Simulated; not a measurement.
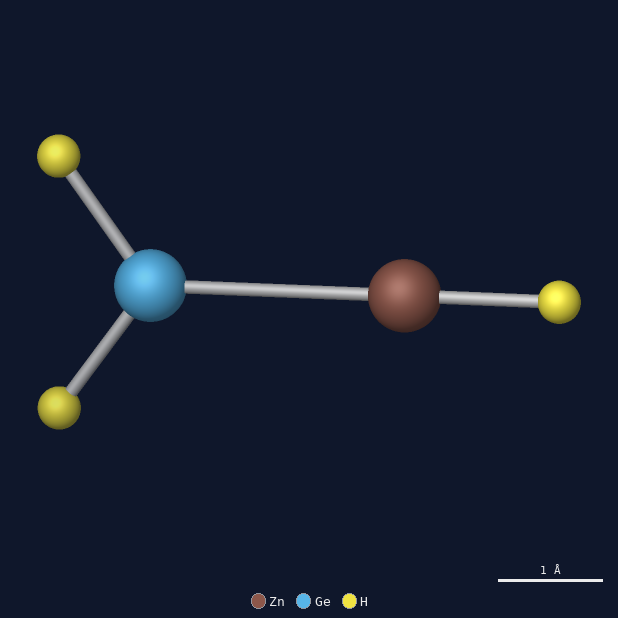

Ball-and-stick drawing of a structure. Every bond is drawn as one stick, whatever its order.

State: charge +1, singlet. Computed geometry: PBE0-D4/def2-TZVP optimisation. No frequency run is at hand to confirm it as a minimum.

Which formula does it have?

GeH₃Zn⁺, 5 atoms: 1 germanium, 3 hydrogen and 1 zinc.

Write the SMILES.

[ZnH][GeH2+]

Count the bonded pairs by element.

2 Ge–H, 1 Ge–Zn, 1 Zn–H.

Run time: the PBE0-D4/def2-TZVP relaxation behind this (5 atoms in its input) took 19 s (wall time) on 2 threads of Arm Neoverse V1. The host was shared, and the program was a development build.
